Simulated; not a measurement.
```sh
dft run in.yaml --threads 2 --pin off --events-out ev --progress --plain --max-ram 4352MiB
```

```yaml
crystal:
  periodic: [false, false, false]
  atoms:
    - {symbol: C, position_ang: [-0.441386, 0.532233, -0.304590]}
    - {symbol: B, position_ang: [1.024662, 0.603003, -0.314051]}
    - {symbol: Al, position_ang: [0.197293, -1.041545, 0.912948]}
    - {symbol: H, position_ang: [-0.999438, -0.247662, -0.833544]}
    - {symbol: H, position_ang: [-1.054040, 1.394143, -0.063926]}
    - {symbol: H, position_ang: [1.720426, 1.528336, -0.035400]}
    - {symbol: H, position_ang: [1.624771, -0.499736, -0.353982]}
    - {symbol: H, position_ang: [-0.279019, -2.400978, 0.263248]}
    - {symbol: H, position_ang: [0.778781, -0.945182, 2.381804]}
basis:
  gaussian: {orbitals: def2-TZVPP}
hamiltonian: {xc: pbe, dispersion: d4}
```

Describe the molecule in this file.

The molecule is CH6AlB. The point group is C1.

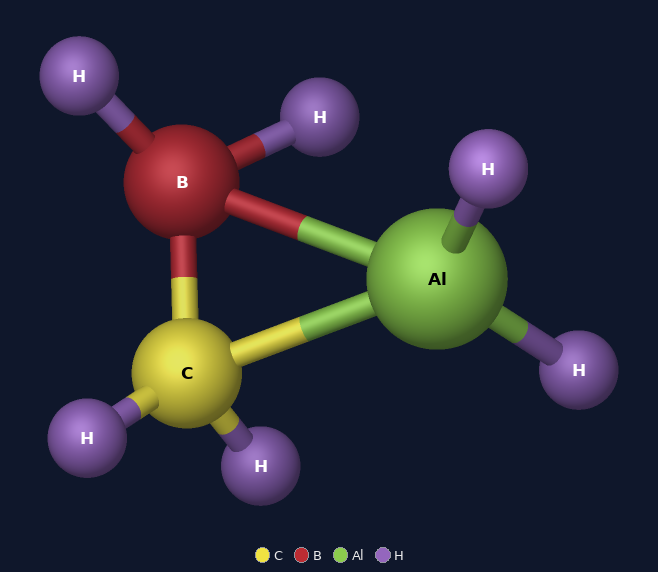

Run time: the PBE-D4/def2-TZVPP run behind this (9 atoms in its input) took 1.6 s on 2 threads of Arm Neoverse V2. The host was shared, and the program was a development build.
